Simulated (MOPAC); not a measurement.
**C4H4BF (SMILES C#CC1(F)BC1), step by step**

We compute a geometry optimisation (singlet C4H4BF, AM1), then vibrational wavenumbers (singlet C4H4BF, AM1), then energy and one-electron properties (singlet C4H4BF, AM1), then the vertical excitations (singlet C4H4BF, INDO/S(20 orbitals)), then a single-point energy (triplet C4H4BF, AM1), then a structure relaxation (triplet C4H4BF, AM1) of C4H4BF. 

The calculation is run with MOPAC 23.2.5.

4 further runs of the same task are left out: 1 that didn't finish, 3 set aside as unsound or not needed.

### Step 1. Starting point

C4H4BF: 10 atoms, total charge 0, spin state singlet. SMILES: `C#CC1(F)BC1`. All atoms were displaced at random from a relaxed shape. The run starts from this shape.

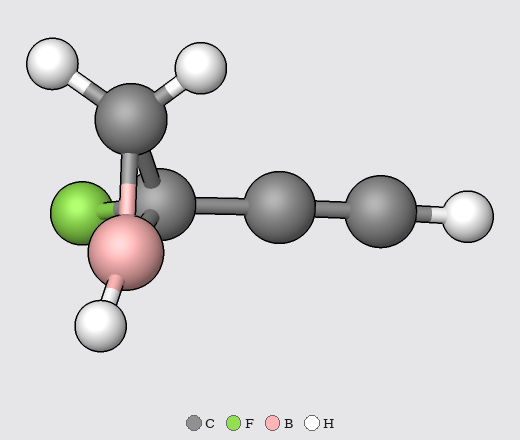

The structure, seen from a chosen angle (carbon grey, fluorine green, boron pink, hydrogen white).

### Step 2. A geometry optimisation at AM1 (COSMO methanol) (run 1)

Contents of c4h4bf.mop:

```
AM1 EF GNORM=0.01 GRADIENTS EPS=32.6 CYCLES=300 AUX(PRECISION=6) THREADS=1

C#CC1(F)BC1
C      1.234397 +1    -2.101376 +1     0.091281 +1
C      0.545779 +1    -1.107733 +1    -0.158340 +1
C     -0.274535 +1     0.031919 +1    -0.490100 +1
F     -0.527614 +1     0.084545 +1    -1.833477 +1
B     -1.300841 +1     0.598499 +1     0.494800 +1
C      0.018530 +1     1.340605 +1     0.232295 +1
H      1.804209 +1    -2.952700 +1     0.329113 +1
H     -2.323417 +1     0.616230 +1     0.980180 +1
H      0.839685 +1     1.265876 +1     0.822524 +1
H      0.099323 +1     2.244166 +1    -0.403193 +1
```

On the command line:

```sh
$ mopac c4h4bf.mop
```

c4h4bf.out:

```text
MOPAC v23.2.5
AM1 CALCULATION RESULTS
[...]
 *  GNORM      - EXIT WHEN GRADIENT NORM DROPS BELOW 0.010
[...]
           Empirical Formula: C4 H4 F B  =    10 atoms
      MOLECULAR POINT GROUP   :   C1
[...]
 CYCLE:     1 TIME:   0.008 TIME LEFT:  2.00D  GRAD.:   193.927 HEAT:  70.82909
[...]
 CYCLE:    44 TIME:   0.000 TIME LEFT:  2.00D  GRAD.:     0.080 HEAT:  60.66768
[...]
     SCF FIELD WAS ACHIEVED
[...]
          FINAL HEAT OF FORMATION =         60.66768 KCAL/MOL =     253.83357 KJ/MOL
          VAN DER WAALS AREA      =        126.77 SQUARE ANGSTROMS
          DIELECTRIC ENERGY       =         -0.22953 EV
          COSMO AREA              =        126.77 SQUARE ANGSTROMS
          COSMO VOLUME            =        113.43 CUBIC ANGSTROMS
          GRADIENT NORM           =          0.08041          =       0.02543 PER ATOM
          IONIZATION POTENTIAL    =          9.594830 EV
          HOMO LUMO ENERGIES (EV) =         -9.595  0.992
          NO. OF FILLED LEVELS    =         15
          MOLECULAR WEIGHT        =         81.8840         POINT GROUP:  C1
[...]
              NET ATOMIC CHARGES AND DIPOLE CONTRIBUTIONS
  ATOM NO.   TYPE          CHARGE      No. of ELECS.   s-Pop       p-Pop
    1          C          -0.203345        4.2033     1.26244     2.94091
    2          C          -0.179044        4.1790     1.21434     2.96470
    3          C          -0.079768        4.0798     1.19656     2.88321
    4          F          -0.163026        7.1630     1.92251     5.24052
    5          B           0.364250        2.6358     1.25484     1.38091
    6          C          -0.375470        4.3755     1.25780     3.11767
    7          H           0.244396        0.7556     0.75560
    8          H           0.097766        0.9022     0.90223
    9          H           0.145720        0.8543     0.85428
   10          H           0.148521        0.8515     0.85148
 DIPOLE           X         Y         Z       TOTAL
 POINT-CHG.    -1.789     0.918     3.599     4.122
 HYBRID         0.911    -0.145    -0.561     1.079
 SUM           -0.879     0.773     3.038     3.256
[...]
 * JOB ENDED NORMALLY *
[...]
```

Run time: 0.24 s. Hardware: 1 thread of Arm Neoverse V1, shared host.

The path in brief:

```tsv
step	energy from the first frame kept (eV)	largest force (eV/Å)
0	0.0000	4.4582
2	-0.2166	4.7596
4	-0.3895	1.2950
6	-0.4181	0.7143
8	-0.4274	0.3209
10	-0.4322	0.4337
12	-0.4338	0.3162
14	-0.4361	0.1709
16	-0.4375	0.0402
18	-0.4389	0.0514
20	-0.4398	0.0549
22	-0.4400	0.0244
24	-0.4402	0.0222
26	-0.4403	0.0201
28	-0.4404	0.0155
30	-0.4405	0.0164
32	-0.4407	0.0092
34	-0.4406	0.0069
36	-0.4406	0.0055
38	-0.4406	0.0042
40	-0.4406	0.0033
42	-0.4406	0.0027
43	-0.4406	0.0026
```

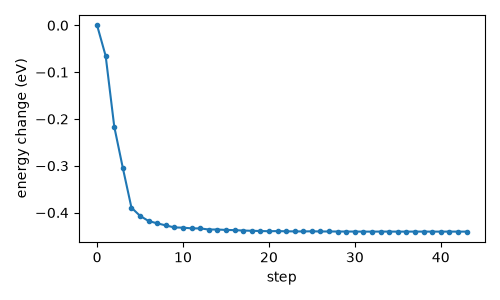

Energy along the run.

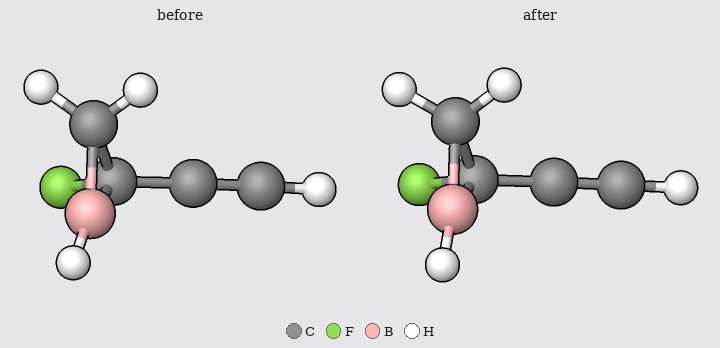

Before and after, at one scale.

After the run. Bond lengths: C1–C2 1.197 Å, C2–C3 1.428 Å, C3–F4 1.380 Å, C3–B5 1.582 Å, C3–C6 1.549 Å, B5–C6 1.522 Å, C1–H7 1.063 Å, B5–H8 1.173 Å, C6–H9 1.100 Å, C6–H10 1.102 Å. Some angles: C1–C2–C3 178.7°, C2–C3–F4 114.2°, C2–C3–B5 120.1°, C2–C3–C6 116.7°, F4–C3–B5 119.7°, F4–C3–C6 116.2°, B5–C3–C6 58.2°, C3–B5–C6 59.8°, C3–C6–B5 62.0°, C2–C1–H7 179.7°.

### Step 3. Vibrational wavenumbers at AM1 (COSMO methanol) (run 2)

Contents of mol.mop:

```
isotope charge=0 thermo(250,350,50) eps=32.6 force am1 threads=1 aux(precision=6)
C4H4BF frequencies

C      1.198111 +1    -2.077533 +1     0.126708 +1
C      0.540571 +1    -1.126895 +1    -0.185319 +1
C     -0.260649 +1     0.003626 +1    -0.531035 +1
F     -0.536908 +1     0.110747 +1    -1.879042 +1
B     -1.265053 +1     0.617440 +1     0.525281 +1
C      0.044410 +1     1.327568 +1     0.212376 +1
H      1.779790 +1    -2.921943 +1     0.408704 +1
H     -2.305038 +1     0.478282 +1     1.048758 +1
H      0.872731 +1     1.316139 +1     0.936773 +1
H      0.001432 +1     2.251819 +1    -0.386703 +1
```

On the command line:

```sh
$ mopac mol.mop
```

mol.out:

```text
MOPAC v23.2.5
AM1 CALCULATION RESULTS
[...]
           Empirical Formula: C4 H4 F B  =    10 atoms
      MOLECULAR POINT GROUP   :   C1
[...]
 DIPOLE           X         Y         Z       TOTAL
 POINT-CHG.     0.776     3.881     1.153     4.122
 HYBRID        -0.469    -0.946     0.222     1.079
 SUM            0.307     2.935     1.375     3.256
          GRADIENT NORM =   0.44505
[...]
          ZERO POINT ENERGY      44.712 KCAL/MOL
[...]
 FREQUENCY           190.18         B  5 -- C  6         +21.5% (209.4%)      0.0%
[...]
 FREQUENCY           208.71         C  3 -- C  6         +23.3% (255.3%)      0.0%
[...]
 FREQUENCY          3144.56         C  6 -- H 10         +61.1% ( 80.7%)     98.7%
[...]
 FREQUENCY          3190.32         C  6 -- H  9         +62.4% ( 78.3%)     97.9%
[...]
 FREQUENCY          3312.07         B  5 -- H  8         +94.8% ( 99.8%)    100.0%
[...]
 FREQUENCY          3409.02         C  1 -- H  7         +94.7% ( 99.3%)    100.0%
[...]
   TEMP. (K)   PARTITION FUNCTION   H.O.F.    ENTHALPY  HEAT CAPACITY ENTROPY
                                   KCAL/MOL   CAL/MOLE    CAL/K/MOL  CAL/K/MOL
 298.00  VIB.     0.5257D+01                  1766.7491    14.4898     9.2265
         ROT.     0.1263D+06                   888.2803     2.9808    26.3238
         INT.     0.6641D+06                  2655.0294    17.4706    35.5502
         TRA.     0.7163D+27                  1480.4672     4.9680    39.1200
         TOT.                       60.668    4135.4965    22.4386    74.6703
 250.00  VIB.     0.3313D+01                  1140.1165    11.5921     6.9411
         ROT.     0.9707D+05                   745.2016     2.9808    25.8002
[...]
           FORCE CONSTANT IN CARTESIAN COORDINATES (Millidynes/A)
    ATOM   CHEMICAL       X               Y               Z
   NUMBER   SYMBOL  FORCE CONSTANT  FORCE CONSTANT  FORCE CONSTANT
      1       C       24.144585        1.055284        1.048876
      2       C       25.990742        1.696786        1.688807
      3       C       11.314217        9.774252        7.073379
      4       F        2.777764        5.133828        3.564057
      5       B        3.298205       12.225478        5.393406
      6       C        7.355161        6.392816       10.909890
      7       H        6.263408        0.330822        0.330412
      8       H        0.685302        4.463543        1.244244
      9       H        2.337534        0.565779        3.821678
     10       H        3.956943        1.781848        0.929608
[...]
 * JOB ENDED NORMALLY *
[...]
```

It took 0.33 s on 1 thread of Arm Neoverse V1, shared host.

### Step 4. Energy and one-electron properties at AM1 (COSMO methanol) (run 3)

Contents of calc.mop:

```
EPS=32.6 DENSITY ENPART 1SCF DISP AM1 THREADS=1 AUX(PRECISION=6)
C4H4BF
C#CC1(F)BC1
C      1.198111 +1    -2.077533 +1     0.126708 +1
C      0.540571 +1    -1.126895 +1    -0.185319 +1
C     -0.260649 +1     0.003626 +1    -0.531035 +1
F     -0.536908 +1     0.110747 +1    -1.879042 +1
B     -1.265053 +1     0.617440 +1     0.525281 +1
C      0.044410 +1     1.327568 +1     0.212376 +1
H      1.779790 +1    -2.921943 +1     0.408704 +1
H     -2.305038 +1     0.478282 +1     1.048758 +1
H      0.872731 +1     1.316139 +1     0.936773 +1
H      0.001432 +1     2.251819 +1    -0.386703 +1
```

On the command line:

```sh
$ mopac calc.mop
```

calc.out:

```text
MOPAC v23.2.5
AM1 CALCULATION RESULTS
[...]
           Empirical Formula: C4 H4 F B  =    10 atoms
      MOLECULAR POINT GROUP   :   C1
[...]
     SCF FIELD WAS ACHIEVED
[...]
                              SUM =         60.66768 KCAL/MOL = FINAL HEAT OF FORMATION
          VAN DER WAALS AREA      =        126.77 SQUARE ANGSTROMS
          TOTAL ENERGY            =      -1117.60898 EV
          ELECTRONIC ENERGY       =      -1238.41496 EV
          CORE-CORE REPULSION     =        120.80598 EV
          DIELECTRIC ENERGY       =         -0.22950 EV
          COSMO AREA              =        126.77 SQUARE ANGSTROMS
          COSMO VOLUME            =        113.43 CUBIC ANGSTROMS
          IONIZATION POTENTIAL    =          9.594856 EV
          HOMO LUMO ENERGIES (EV) =         -9.595  0.992
          NO. OF FILLED LEVELS    =         15
[...]
              NET ATOMIC CHARGES AND DIPOLE CONTRIBUTIONS
  ATOM NO.   TYPE          CHARGE      No. of ELECS.   s-Pop       p-Pop
    1          C          -0.203333        4.2033     1.26244     2.94090
    2          C          -0.179045        4.1790     1.21434     2.96470
    3          C          -0.079743        4.0797     1.19655     2.88319
    4          F          -0.163017        7.1630     1.92251     5.24051
    5          B           0.364223        2.6358     1.25484     1.38094
    6          C          -0.375468        4.3755     1.25780     3.11767
    7          H           0.244395        0.7556     0.75561
    8          H           0.097749        0.9023     0.90225
    9          H           0.145719        0.8543     0.85428
   10          H           0.148521        0.8515     0.85148
 DIPOLE           X         Y         Z       TOTAL
 POINT-CHG.    -1.789     0.918     3.598     4.122
 HYBRID         0.910    -0.145    -0.561     1.079
 SUM           -0.879     0.773     3.038     3.255
[...]
 * JOB ENDED NORMALLY *
[...]
```

It took 0.04 s on 1 thread of Arm Neoverse V1, shared host.

Atomic charges (e):

```tsv
atom	program's own
C1	-0.203
C2	-0.179
C3	-0.080
F4	-0.163
B5	+0.364
C6	-0.375
H7	+0.244
H8	+0.098
H9	+0.146
H10	+0.149
```

(Continued in part 2 of 2.)
